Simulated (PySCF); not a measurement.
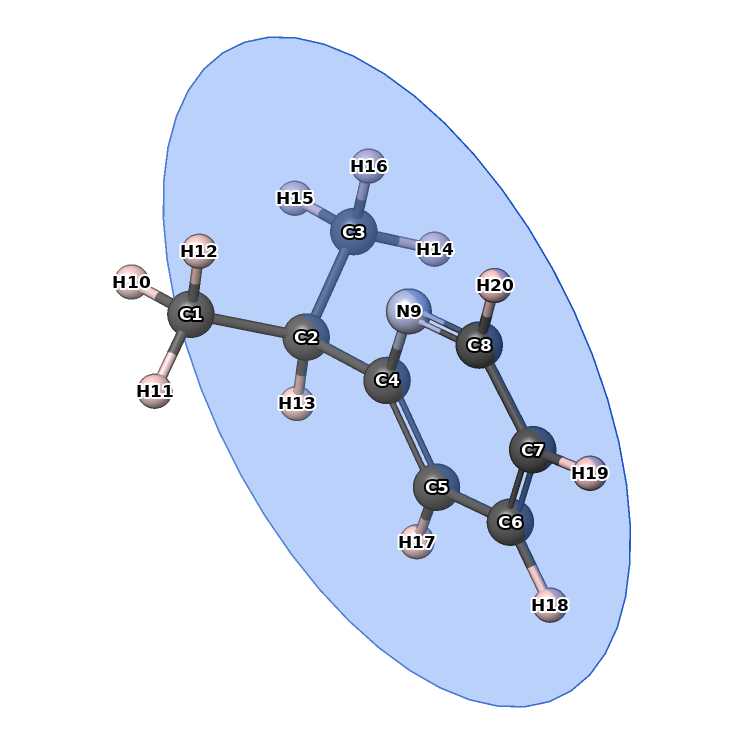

A disc through the centre of mass is drawn in. Depth is shown by fading: the farther an atom, the more it takes the colour of the background. The geometry was computed by an optimisation with PBE0-D3(BJ)/def2-SVP. No frequency run is at hand to confirm it as a minimum.

Is the plane of the disc a mirror plane of the structure?

Answer. Yes. The reflection leaves C2, C4, C5, C6, C7, C8, N9, H13, H17, H18, H19, H20 in place and moves C1 ↔ C3; H10 ↔ H15; H11 ↔ H14; H12 ↔ H16. The point group is Cs.

Run time: the PBE0-D3(BJ)/def2-SVP geometry optimisation behind this (20 atoms in its input) needed 81 s (wall time) on one thread of Intel Xeon Platinum 8488C, with a peak memory of 0.74 GiB. The host was shared with other jobs.
